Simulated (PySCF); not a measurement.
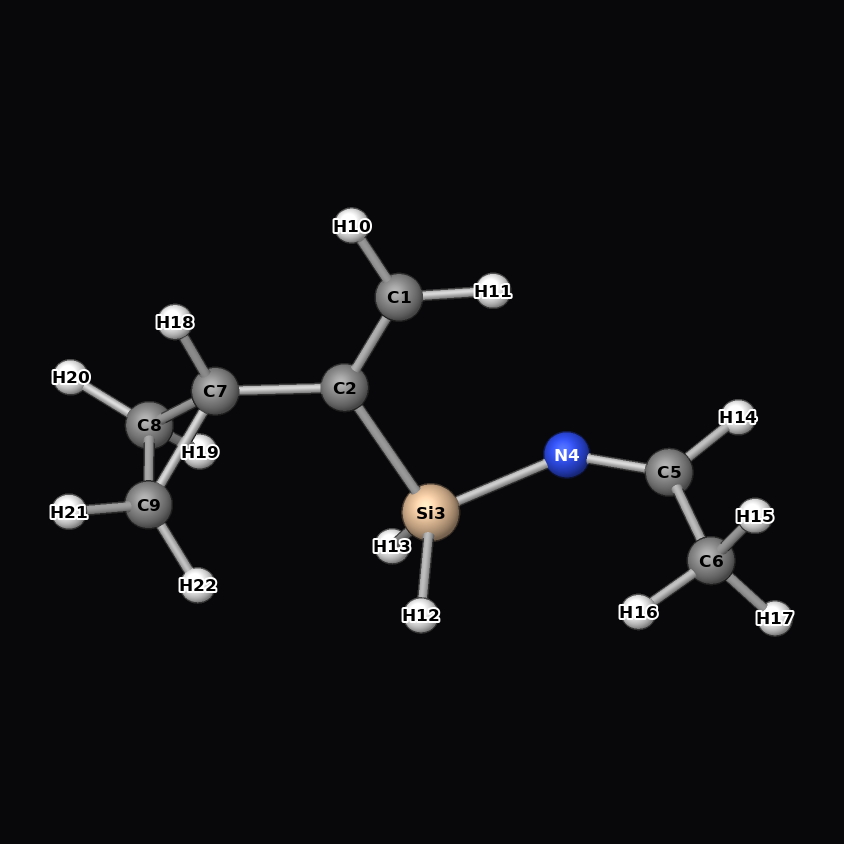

The questions are on Hirshfeld charges. Computed geometry: GFN2-xTB optimisation. No frequency run is at hand to confirm it as a minimum. Method: PBE0/pcSseg-1, gas phase (PySCF 2.14.0).

Give the Hirshfeld charges atom by atom.

| atom | value (e) |
| --- | --- |
| C1 | −0.11 |
| C2 | −0.08 |
| Si3 | 0.35 |
| N4 | −0.24 |
| C5 | 0.08 |
| C6 | −0.12 |
| C7 | −0.04 |
| C8 | −0.09 |
| C9 | −0.09 |
| H10 | 0.04 |
| H11 | 0.03 |
| H12 | −0.09 |
| H13 | −0.08 |
| H14 | 0.04 |
| H15 | 0.06 |
| H16 | 0.05 |
| H17 | 0.06 |
| H18 | 0.05 |
| H19 | 0.04 |
| H20 | 0.05 |
| H21 | 0.05 |
| H22 | 0.04 |

The geometry is semi-empirical. Around Si such bond lengths and angles can be off by a tenth of an ångström or more and by several degrees, and values that hang on the shape move with them.

Time and hardware: the PBE0/pcSseg-1 NMR shielding run behind this (22 atoms in its input) took 2.4 min on one thread of Intel Xeon at 2.5 GHz, with a peak memory of 1.1 GiB. The host was shared with other jobs.
